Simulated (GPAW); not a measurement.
# Work function of 2H-MoOSe monolayer at several levels

Aim: the work function of both faces of 2H-MoOSe monolayer, and its spread over functionals and bases. Where a layer proves gapped, the work function hangs on where the smearing puts the Fermi level, and the band edges take its place.

Calculated with GPAW 26.7.0; GPAW, PAW setups; layer in a repeated cell with vacuum, relaxation of atoms and in-plane cell, in the first sound run; inputs show where later runs differ.

### Step 1. The structure

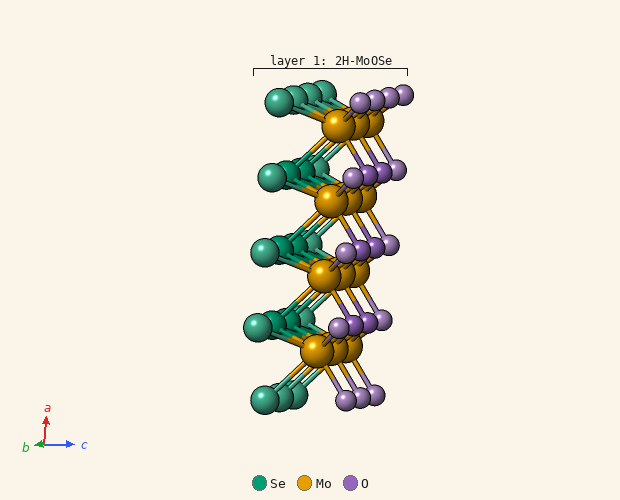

Start, viewed from the side, with the c axis across the page; selenium teal, molybdenum orange, oxygen purple. 3×2×1 cells are drawn. Some periodic images of atoms are drawn too.

The cell holds 3 atoms: 1 Se, 1 Mo and 1 O. Cell: a = 3.074 Å, b = 3.074 Å, c = 20.966 Å, α = 90.0°, β = 90.0°, γ = 120.0°. Vacuum lies along c.

### Step 2. Relaxing the atoms

Forces are removed first; all later runs use this geometry.

Contents of run.py:

```python
import json
import numpy as np
from ase import Atoms
from ase.filters import FrechetCellFilter
from ase.optimize import BFGS
from gpaw import GPAW, PW

slab = Atoms(
    ['Se', 'Mo', 'O'],
    positions=[
        [-0.00000, 1.77469, 9.00000],
        [0.00000, 0.00000, 10.90833],
        [-0.00000, 1.77469, 11.96608]],
    cell=[[3.07385, 0.0, 0.0], [-1.53693, 2.66203, 0.0], [0.0, 0.0, 20.9661]],
    pbc=[True, True, True])

slab.calc = GPAW(mode=PW(600), xc='PBE', kpts={'size': (12, 12, 1), 'gamma': True},
                 occupations={'name': 'fermi-dirac', 'width': 0.05}, nbands='160%',
                 convergence={'density': 1e-05}, maxiter=200,
                 symmetry={'tolerance': 1e-3}, txt='slab.txt')
result = {}
# The in-plane cell is free; stress needs a cell that repeats along all three vectors
path = []
opt = BFGS(FrechetCellFilter(slab, mask=[1, 1, 0, 0, 0, 1]), maxstep=0.2)
opt.attach(lambda: path.append((slab.get_potential_energy(), slab.positions.tolist(), slab.get_forces().tolist())))
result['relaxed'] = bool(opt.run(fmax=0.02, steps=45))
result['path'] = path
result['cell'] = slab.cell.tolist()
print('in-plane lattice', slab.cell.cellpar().round(4)[[0, 1, 5]])
energy = slab.get_potential_energy()
fermi = slab.calc.get_fermi_level()
v = slab.calc.get_electrostatic_potential().mean((0, 1)) - fermi
n = slab.calc.get_pseudo_density().mean((0, 1))
L = slab.cell[2, 2]
z = np.arange(len(v)) * L / len(v)
low, high = slab.positions[:, 2].min(), slab.positions[:, 2].max()
below, above = np.interp([low - 6.8, high + 6.8], z, v)
slopes = [np.interp(x, z, np.gradient(v, z)) for x in (low - 6.8, high + 6.8)]
eps = np.array([[slab.calc.get_eigenvalues(k, s) for k in range(len(slab.calc.get_ibz_k_points()))]
                for s in range(slab.calc.get_number_of_spins())]) - fermi
top, bottom = eps[eps < 0].max(), eps[eps > 0].min()
dipole = slab.get_dipole_moment()[2]
print(f'energy {energy:.4f} eV, Fermi level {fermi:.4f} eV, dipole {dipole:.5f} e A')
print(f'potential 6.8 A off the faces, from the Fermi level: lower {below:.4f} eV, upper {above:.4f} eV')
print(f'slope of the potential there: lower {slopes[0]:.5f}, upper {slopes[1]:.5f} eV/A')
print(f'nearest levels on the mesh: {top:.4f} and {bottom:.4f} eV')
print('magnetic moment', round(slab.get_magnetic_moment(), 3))
result.update(energy=energy, fermi=fermi, dipole=dipole, below=below, above=above, slopes=slopes, edges=[top, bottom],
              z=z.tolist(), v=v.tolist(), n=n.tolist(), positions=slab.positions.tolist(),
              forces=slab.get_forces(apply_constraint=False).tolist(), moments=slab.get_magnetic_moments().tolist())
json.dump(result, open('result.json', 'w'))
```

Started as:

```console
OMP_NUM_THREADS=1 OPENBLAS_NUM_THREADS=1 python run.py
```

Output:

```text
Step          Energy          fmax
BFGS:    0      -23.108323        2.282583
BFGS:    1      -23.206152        1.179174
BFGS:    2      -23.245038        0.499525
BFGS:    3      -23.249171        0.228414
BFGS:    4      -23.249838        0.080605
BFGS:    5      -23.249379        0.014815
in-plane lattice [  3.0489   3.0489 120.0001]
energy -23.2494 eV, Fermi level -1.0381 eV, dipole -0.13490 e A
potential 6.8 A off the faces, from the Fermi level: lower 4.5430 eV, upper 5.1894 eV
slope of the potential there: lower -0.14479, upper -0.14445 eV/A
nearest levels on the mesh: -0.4225 and 0.4506 eV
magnetic moment 0.0
```

Elapsed: 4.6 min, on 1 thread of Arm Neoverse V1, shared host; peak memory 0.32 GiB.

This run has no spin polarisation, although Mo can carry a moment.

Numbers from this step:

```yaml
dipole_along_the_normal: -0.1349 e·Å
levels_nearest_the_fermi_level_on_the_mesh: -0.4225, 0.4506 eV from the Fermi level
```

The electrostatic potential energy of an electron (without an applied field's), less the Fermi level, planar mean oscillates, so the rows of the table below give means over windows of 2 Å about each position, cut where the curve ends. Its maxima inside the range that stand out by 2 % of the span (Å: eV): 9.9: -6.05, 11.6: -9.74, 13.7: 5.87. Its minima: 9.1: -26.0, 10.8: -25.7, 11.9: -11.7.

Electrostatic potential energy of an electron (without an applied field's), less the Fermi level, planar mean against z; means over each step:

| z (Å) | electrostatic potential energy of an electron (without an applied field's), less the Fermi level, planar mean (eV) |
| --- | --- |
| 0 | 4.80 |
| 2 | 4.58 |
| 4 | 4.29 |
| 6 | 3.98 |
| 8 | -3.20 |
| 10 | -16.1 |
| 12 | -6.73 |
| 14 | 5.80 |
| 16 | 5.59 |
| 18 | 5.30 |
| 20 | 5.02 |

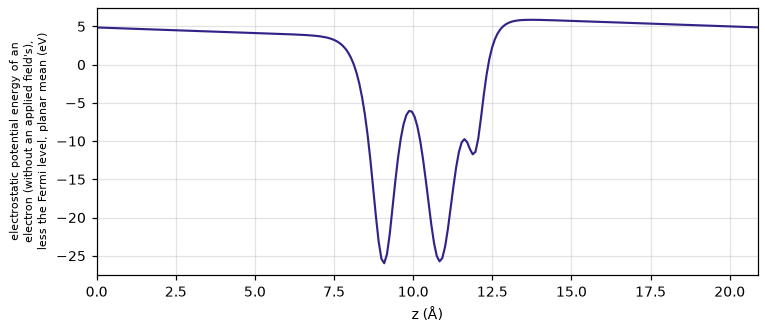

Electrostatic potential energy of an electron (without an applied field's), less the Fermi level, planar mean against z.

The pseudo valence density, planar mean oscillates, so the rows of the table below give means over windows of 2 Å about each position, cut where the curve ends. Its maxima inside the range that stand out by 2 % of the span (Å: e/Å³): 8.7: 0.436, 9.6: 0.515, 10.8: 1.75, 11.9: 0.941. Its minima: 9.1: 0.241, 10.0: 0.448, 11.5: 0.759.

Pseudo valence density, planar mean against z; means over each step:

| z (Å) | pseudo valence density, planar mean (e/Å³) |
| --- | --- |
| 4 | 2.5e-6 |
| 6 | 0.00102 |
| 8 | 0.177 |
| 10 | 0.755 |
| 12 | 0.675 |
| 14 | 0.00632 |
| 16 | 6.2e-6 |

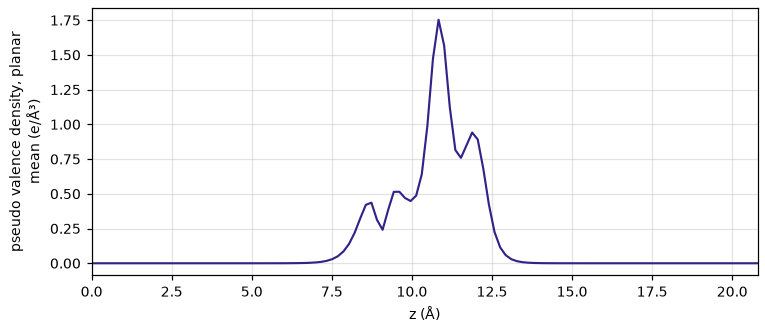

Pseudo valence density, planar mean, plotted against z.

The relaxation lowered the energy of the cell by 0.141 eV (energies extrapolated to zero smearing; the optimiser's log prints free energies). The largest force left on a free atom is 0.015 eV/Å.

### Step 3. Plane waves, PBE

With the geometry fixed, the planar mean of the potential gives the vacuum level on each side.

This step: GPAW, PAW setups; slab in vacuum (GPAW 26.7.0).

The cell differs from the one that the last finished run ended in (c 20.966 → 20.896 Å).

Changes to run.py since step 2:

```diff
@@ -3,4 +3,2 @@
 from ase import Atoms
-from ase.filters import FrechetCellFilter
-from ase.optimize import BFGS
 from gpaw import GPAW, PW
@@ -10,21 +8,14 @@
     positions=[
-        [-0.00000, 1.77469, 9.00000],
-        [0.00000, 0.00000, 10.90833],
-        [-0.00000, 1.77469, 11.96608]],
-    cell=[[3.07385, 0.0, 0.0], [-1.53693, 2.66203, 0.0], [0.0, 0.0, 20.9661]],
-    pbc=[True, True, True])
+        [-0.00000, 1.76031, 9.00000],
+        [0.00000, -0.00000, 10.77912],
+        [-0.00000, 1.76031, 11.89643]],
+    cell=[[3.04894, -0.0, 0.0], [-1.52448, 2.64046, 0.0], [0.0, 0.0, 20.8964]],
+    pbc=[True, True, False])
 
-slab.calc = GPAW(mode=PW(600), xc='PBE', kpts={'size': (12, 12, 1), 'gamma': True},
+slab.calc = GPAW(mode=PW(500), xc='PBE', kpts={'size': (12, 12, 1), 'gamma': True},
                  occupations={'name': 'fermi-dirac', 'width': 0.05}, nbands='160%',
                  convergence={'density': 1e-05}, maxiter=200,
+                 poissonsolver={'dipolelayer': 'xy'},
                  symmetry={'tolerance': 1e-3}, txt='slab.txt')
 result = {}
-# The in-plane cell is free; stress needs a cell that repeats along all three vectors
-path = []
-opt = BFGS(FrechetCellFilter(slab, mask=[1, 1, 0, 0, 0, 1]), maxstep=0.2)
-opt.attach(lambda: path.append((slab.get_potential_energy(), slab.positions.tolist(), slab.get_forces().tolist())))
-result['relaxed'] = bool(opt.run(fmax=0.02, steps=45))
-result['path'] = path
-result['cell'] = slab.cell.tolist()
-print('in-plane lattice', slab.cell.cellpar().round(4)[[0, 1, 5]])
 energy = slab.get_potential_energy()
```

Output:

```text
energy -22.8981 eV, Fermi level -1.0532 eV, dipole -0.10528 e A
potential 6.8 A off the faces, from the Fermi level: lower 3.7223 eV, upper 6.0892 eV
slope of the potential there: lower -0.00019, upper 0.00035 eV/A
nearest levels on the mesh: -0.4149 and 0.4442 eV
magnetic moment 0.0
```

Elapsed: 30 s, on 1 thread; peak memory 0.21 GiB.

Numbers from this step:

| Property | Result |
| --- | --- |
| dipole along the normal | -0.1053 e·Å |
| levels nearest the Fermi level on the mesh | -0.4149, 0.4442 eV from the Fermi level |
| upper work function | 6.089 eV |
| lower work function | 3.722 eV |
| upper ionisation energy | 6.504 eV |

Electrostatic potential energy of an electron (without an applied field's), less the Fermi level, planar mean against z:

| z (Å) | electrostatic potential energy of an electron (without an applied field's), less the Fermi level, planar mean (eV) |
| --- | --- |
| 0 | 4.91 |
| 2 | 3.72 |
| 4 | 3.72 |
| 6 | 3.71 |
| 8 | 0.554 |
| 10 | -7.16 |
| 12 | -9.35 |
| 14 | 6.07 |
| 16 | 6.09 |
| 18 | 6.09 |
| 20 | 6.09 |

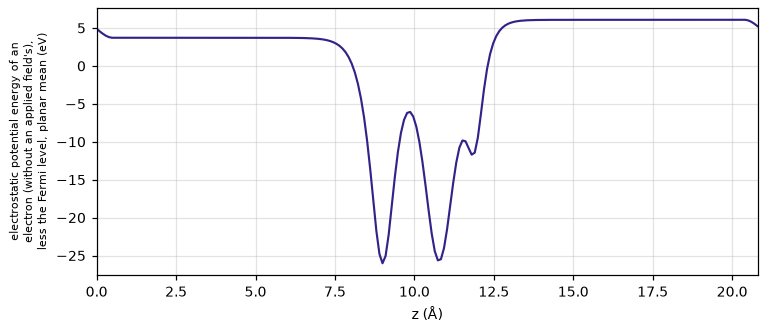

Electrostatic potential energy of an electron (without an applied field's), less the Fermi level, planar mean against z.

The pseudo valence density, planar mean oscillates, so the rows of the table below give means over windows of 2 Å about each position, cut where the curve ends. Its maxima inside the range that stand out by 2 % of the span (Å: e/Å³): 8.5: 0.428, 9.5: 0.525, 10.8: 1.73, 11.8: 0.936. Its minima: 8.9: 0.268, 9.9: 0.448, 11.4: 0.754.

Pseudo valence density, planar mean against z; means over each step:

| z (Å) | pseudo valence density, planar mean (e/Å³) |
| --- | --- |
| 4 | 3.8e-6 |
| 6 | 0.00133 |
| 8 | 0.187 |
| 10 | 0.793 |
| 12 | 0.629 |
| 14 | 0.00480 |
| 16 | 5.2e-6 |

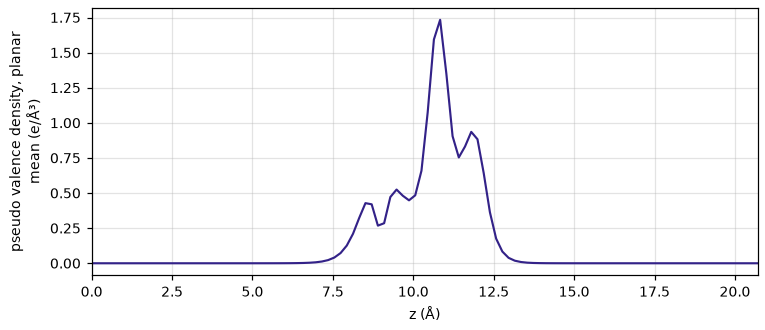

Pseudo valence density, planar mean against z.

The layer is gapped, so the Fermi level lies somewhere inside the gap, set by smearing and numerics, and these work functions are no property of the material; the band edges below the vacuum level are. The potential is flat to 3.5e-4 eV/Å where it is read, so the vacuum is wide enough.

### Step 4. Self-consistent run: xc = "revPBE"

The same geometry under revPBE, to see how far the functional moves the levels against the vacuum.

Changes to run.py since step 3:

```diff
@@ -14,3 +14,3 @@
 
-slab.calc = GPAW(mode=PW(500), xc='PBE', kpts={'size': (12, 12, 1), 'gamma': True},
+slab.calc = GPAW(mode=PW(500), xc='revPBE', kpts={'size': (12, 12, 1), 'gamma': True},
                  occupations={'name': 'fermi-dirac', 'width': 0.05}, nbands='160%',
```

Output:

```text
energy -21.8189 eV, Fermi level -0.9466 eV, dipole -0.10422 e A
potential 6.8 A off the faces, from the Fermi level: lower 3.6159 eV, upper 5.9590 eV
slope of the potential there: lower -0.00019, upper 0.00035 eV/A
nearest levels on the mesh: -0.4139 and 0.4437 eV
magnetic moment 0.0
```

The job ended after 30 s (1 thread; peak memory 0.21 GiB).

Numbers from this step:

```yaml
dipole_along_the_normal: -0.1042 e·Å
levels_nearest_the_fermi_level_on_the_mesh: -0.4139, 0.4437 eV from the Fermi level
upper_work_function: 5.959 eV
lower_work_function: 3.616 eV
upper_ionisation_energy: 6.373 eV
```

Table of electrostatic potential energy of an electron (without an applied field's), less the Fermi level, planar mean by z:

| z (Å) | electrostatic potential energy of an electron (without an applied field's), less the Fermi level, planar mean (eV) |
| --- | --- |
| 0 | 4.79 |
| 2 | 3.62 |
| 4 | 3.62 |
| 6 | 3.61 |
| 8 | 0.477 |
| 10 | -7.21 |
| 12 | -9.44 |
| 14 | 5.94 |
| 16 | 5.96 |
| 18 | 5.96 |
| 20 | 5.96 |

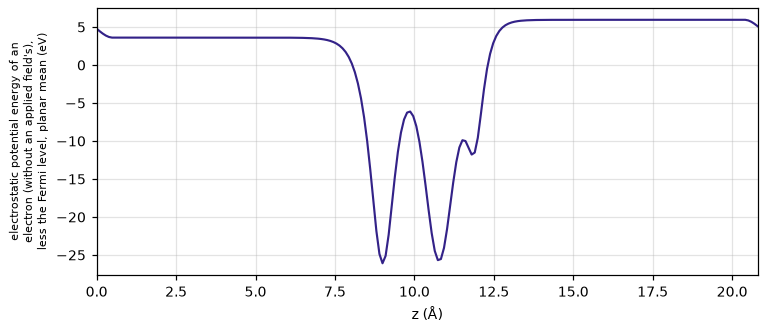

Electrostatic potential energy of an electron (without an applied field's), less the Fermi level, planar mean, plotted against z.

The pseudo valence density, planar mean oscillates, so the rows of the table below give means over windows of 2 Å about each position, cut where the curve ends. Its maxima inside the range that stand out by 2 % of the span (Å: e/Å³): 8.5: 0.428, 9.5: 0.524, 10.8: 1.73, 11.8: 0.935. Its minima: 8.9: 0.268, 9.9: 0.448, 11.4: 0.754.

The pseudo valence density, planar mean by z; means over each step:

| z (Å) | pseudo valence density, planar mean (e/Å³) |
| --- | --- |
| 4 | 4.0e-6 |
| 6 | 0.00130 |
| 8 | 0.187 |
| 10 | 0.793 |
| 12 | 0.629 |
| 14 | 0.00474 |
| 16 | 5.5e-6 |

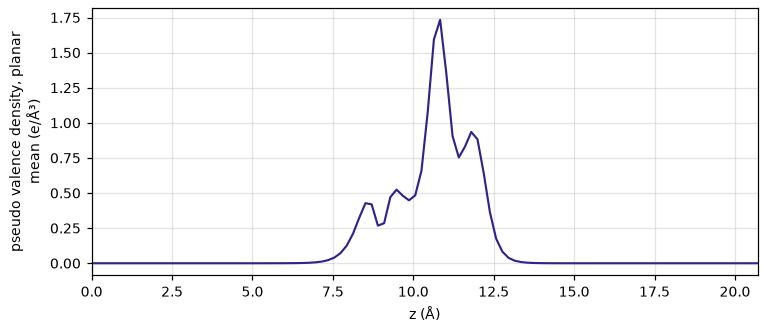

Pseudo valence density, planar mean against z.

Force by atom:

| atom | x (eV/Å) | y (eV/Å) | z (eV/Å) | size |
| --- | --- | --- | --- | --- |
| Se1 | 0.000 | 0.000 | -0.124 | 0.124 |
| Mo2 | 0.000 | 0.000 | -0.114 | 0.114 |
| O3 | 0.000 | 0.000 | 0.270 | 0.270 |

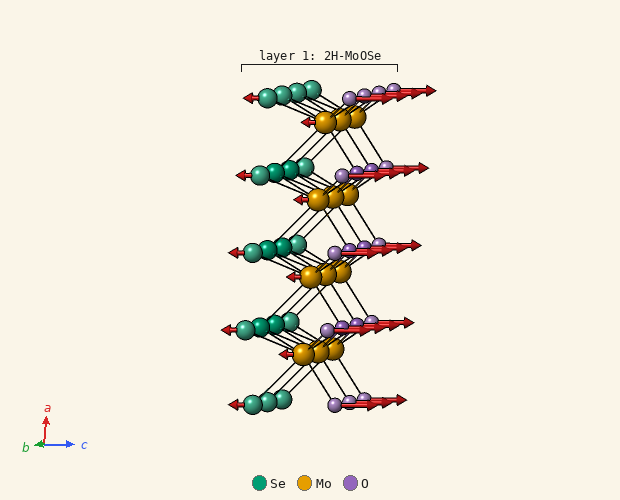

Force as arrows, the longest 0.270 eV/Å. 3×2×1 cells are drawn. Some periodic images of atoms are drawn too.

The highest filled level lies 0.414 eV under the Fermi level, so the ionisation energy from the upper face is 5.959 + 0.414 = 6.373 eV, against 6.504 eV in the base run.

### Step 5. OptPBE vdW: xc = "optPBE-vdW"

The same geometry under optPBE-vdW, to see how far the functional moves the levels against the vacuum (the van der Waals functionals take revPBE setups).

Changes to run.py since step 4:

```diff
@@ -14,3 +14,3 @@
 
-slab.calc = GPAW(mode=PW(500), xc='revPBE', kpts={'size': (12, 12, 1), 'gamma': True},
+slab.calc = GPAW(mode=PW(500), xc='optPBE-vdW', kpts={'size': (12, 12, 1), 'gamma': True},
                  occupations={'name': 'fermi-dirac', 'width': 0.05}, nbands='160%',
```

Output:

```text
energy -50.2901 eV, Fermi level -1.2769 eV, dipole -0.10831 e A
potential 6.8 A off the faces, from the Fermi level: lower 3.9586 eV, upper 6.3937 eV
slope of the potential there: lower -0.00019, upper 0.00036 eV/A
nearest levels on the mesh: -0.4202 and 0.4457 eV
magnetic moment 0.0
```

Run time: 40 s. Hardware: 1 thread; peak memory 0.36 GiB.

Numbers from this step:

| Property | Result |
| --- | --- |
| dipole along the normal | -0.1083 e·Å |
| levels nearest the Fermi level on the mesh | -0.4202, 0.4457 eV from the Fermi level |
| upper work function | 6.394 eV |
| lower work function | 3.959 eV |
| upper ionisation energy | 6.814 eV |

The highest filled level lies 0.420 eV under the Fermi level, so the ionisation energy from the upper face is 6.394 + 0.420 = 6.814 eV, against 6.504 eV in the base run.

### Step 6. Self-consistent run: xc = "RPBE"

The same geometry under RPBE, to see how far the functional moves the levels against the vacuum.

Changes to run.py since step 5:

```diff
@@ -14,3 +14,3 @@
 
-slab.calc = GPAW(mode=PW(500), xc='optPBE-vdW', kpts={'size': (12, 12, 1), 'gamma': True},
+slab.calc = GPAW(mode=PW(500), xc='RPBE', kpts={'size': (12, 12, 1), 'gamma': True},
                  occupations={'name': 'fermi-dirac', 'width': 0.05}, nbands='160%',
```

Output:

```text
energy -21.6111 eV, Fermi level -0.9388 eV, dipole -0.10418 e A
potential 6.8 A off the faces, from the Fermi level: lower 3.6139 eV, upper 5.9562 eV
slope of the potential there: lower -0.00019, upper 0.00035 eV/A
nearest levels on the mesh: -0.4165 and 0.4456 eV
magnetic moment 0.0
```

The job ended after 31 s (1 thread; peak memory 0.21 GiB).

This step gave:

- dipole along the normal: -0.1042 e·Å
- levels nearest the Fermi level on the mesh: -0.4165, 0.4456 eV from the Fermi level
- upper work function: 5.956 eV
- lower work function: 3.614 eV
- upper ionisation energy: 6.373 eV

Table of electrostatic potential energy of an electron (without an applied field's), less the Fermi level, planar mean by z:

| z (Å) | electrostatic potential energy of an electron (without an applied field's), less the Fermi level, planar mean (eV) |
| --- | --- |
| 0 | 4.79 |
| 2 | 3.61 |
| 4 | 3.61 |
| 6 | 3.60 |
| 8 | 0.457 |
| 10 | -7.23 |
| 12 | -9.46 |
| 14 | 5.94 |
| 16 | 5.95 |
| 18 | 5.96 |
| 20 | 5.96 |

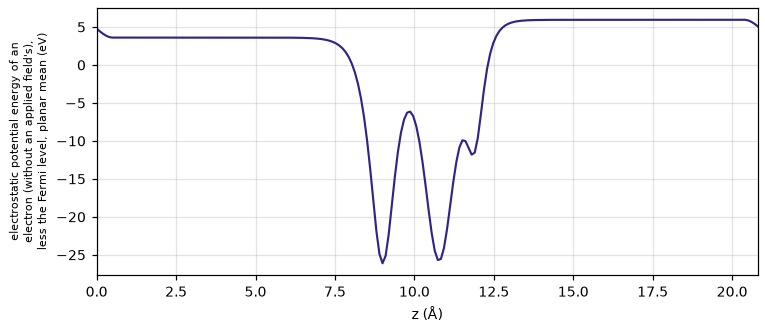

Electrostatic potential energy of an electron (without an applied field's), less the Fermi level, planar mean, plotted against z.

The highest filled level lies 0.416 eV under the Fermi level, so the ionisation energy from the upper face is 5.956 + 0.416 = 6.373 eV, against 6.504 eV in the base run.

### Step 7. Self-consistent run: xc = "vdW-DF2"

The same geometry under vdW-DF2, to see how far the functional moves the levels against the vacuum (the van der Waals functionals take revPBE setups).

Changes to run.py since step 6:

```diff
@@ -14,3 +14,3 @@
 
-slab.calc = GPAW(mode=PW(500), xc='RPBE', kpts={'size': (12, 12, 1), 'gamma': True},
+slab.calc = GPAW(mode=PW(500), xc='vdW-DF2', kpts={'size': (12, 12, 1), 'gamma': True},
                  occupations={'name': 'fermi-dirac', 'width': 0.05}, nbands='160%',
```

Output:

```text
energy -181.3795 eV, Fermi level -1.4277 eV, dipole -0.11260 e A
potential 6.8 A off the faces, from the Fermi level: lower 4.1271 eV, upper 6.6589 eV
slope of the potential there: lower -0.00079, upper 0.00042 eV/A
nearest levels on the mesh: -0.4026 and 0.3994 eV
magnetic moment 0.0
```

Wall time 71 s (1 thread); peak memory 0.36 GiB.

This step gave:

```
dipole along the normal                    : -0.1126 e·Å
levels nearest the Fermi level on the mesh : -0.4026, 0.3994 eV from the Fermi level
upper work function                        : 6.659 eV
lower work function                        : 4.127 eV
upper ionisation energy                    : 7.062 eV
```

The electrostatic potential energy of an electron (without an applied field's), less the Fermi level, planar mean by z:

| z (Å) | electrostatic potential energy of an electron (without an applied field's), less the Fermi level, planar mean (eV) |
| --- | --- |
| 0 | 5.39 |
| 2 | 4.13 |
| 4 | 4.12 |
| 6 | 4.11 |
| 8 | 0.702 |
| 10 | -7.37 |
| 12 | -9.05 |
| 14 | 6.64 |
| 16 | 6.66 |
| 18 | 6.66 |
| 20 | 6.66 |

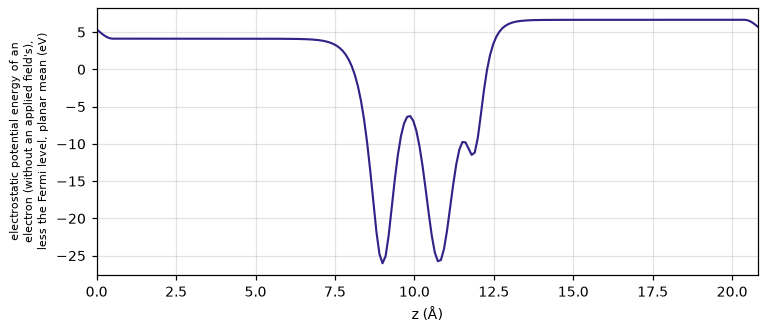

Electrostatic potential energy of an electron (without an applied field's), less the Fermi level, planar mean against z.

The highest filled level lies 0.403 eV under the Fermi level, so the ionisation energy from the upper face is 6.659 + 0.403 = 7.062 eV, against 6.504 eV in the base run.

(Part 1 of 2 ends here.)

[Logs are printed without paths, hosts, clocks, repeated set-up lines and the standing remarks that a program may print on its own settings, such as how far it seeks lower states.]

[Hosts, paths, dates, database ids (printed as entryN), source tags and the programs' standing remarks are cut or masked in the printed files.]
